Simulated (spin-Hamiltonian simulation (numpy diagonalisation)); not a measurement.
# Muonium with a hyperfine coupling of 3920 MHz

Computed from the exact levels of a muon and an electron spin that couple to one another. The muon's hyperfine coupling is 3920 MHz, the same in all directions. In the right-hand plot larger points have a larger amplitude, and those under 0.02 are left out.

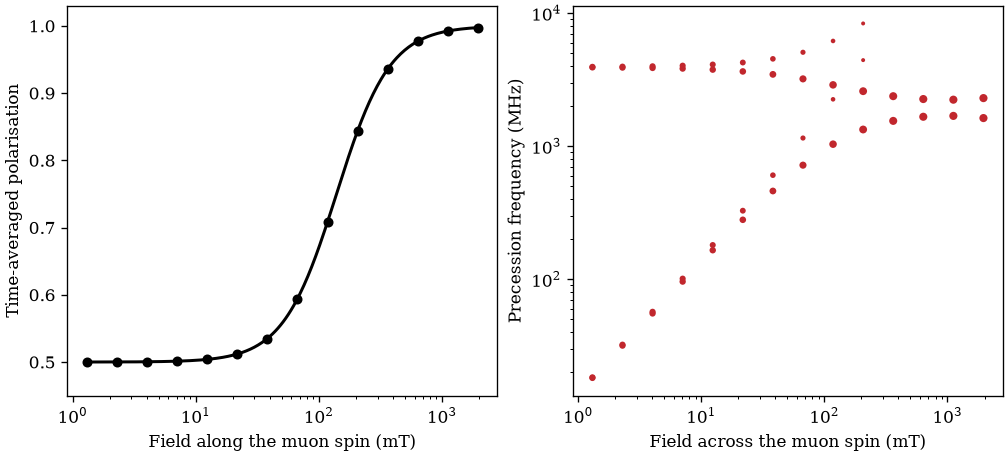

At low field half of the polarisation is lost to oscillations between muon and electron. A field along the spin restores it: P = 1/2 + x²/(2(1 + x²)) with x = B/B₀ (the line). B₀ is the hyperfine coupling over the summed gyromagnetic ratios, 139 mT here, and there P is 0.75. At 1960 mT across the spin two frequencies remain, 1624.8 and 2295.2 MHz; their sum is the hyperfine coupling.
